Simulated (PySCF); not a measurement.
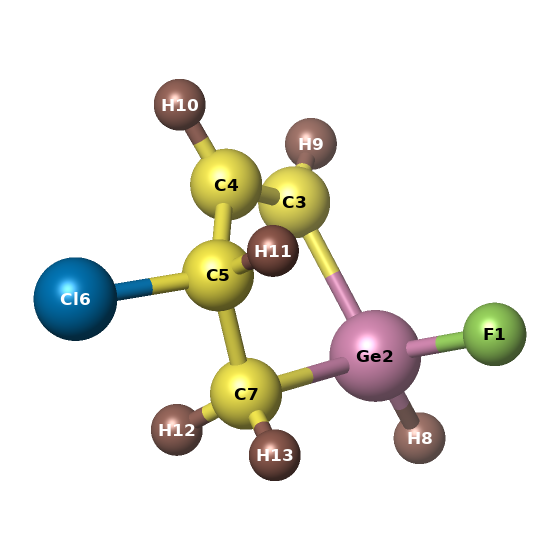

Charge +1, doublet. The computed structure is the end point of a GFN2-xTB optimisation. No frequency run is at hand to confirm it as a minimum. Method: UKS B3LYP, def2-TZVP-core on Ge, pcH-1 on C Cl F H, non-relativistic (PySCF 2.14.0).

Give the isotropic hyperfine couplings (Fermi-contact term alone) of F1, C3, C4, C5, Cl6, C7, H8, H9, H10, H11, H12, H13.

```tsv
atom	isotope	a_iso (MHz)
F1	19F	32.2
C3	13C	24.5
C4	13C	−9.4
C5	13C	−12.6
Cl6	35Cl	12.3
C7	13C	14.8
H8	1H	−3.9
H9	1H	56.0
H10	1H	26.0
H11	1H	−2.7
H12	1H	33.3
H13	1H	−9.1
```

The geometry is semi-empirical. Around Ge such bond lengths and angles can be off by a tenth of an ångström or more and by several degrees, and values that hang on the shape move with them.

Time and hardware: the PySCF run behind this (13 atoms in its input) took 2.9 min on one thread of Arm Neoverse V2, with a peak memory of 1.4 GiB. The host was shared with other jobs, which can slow a run.
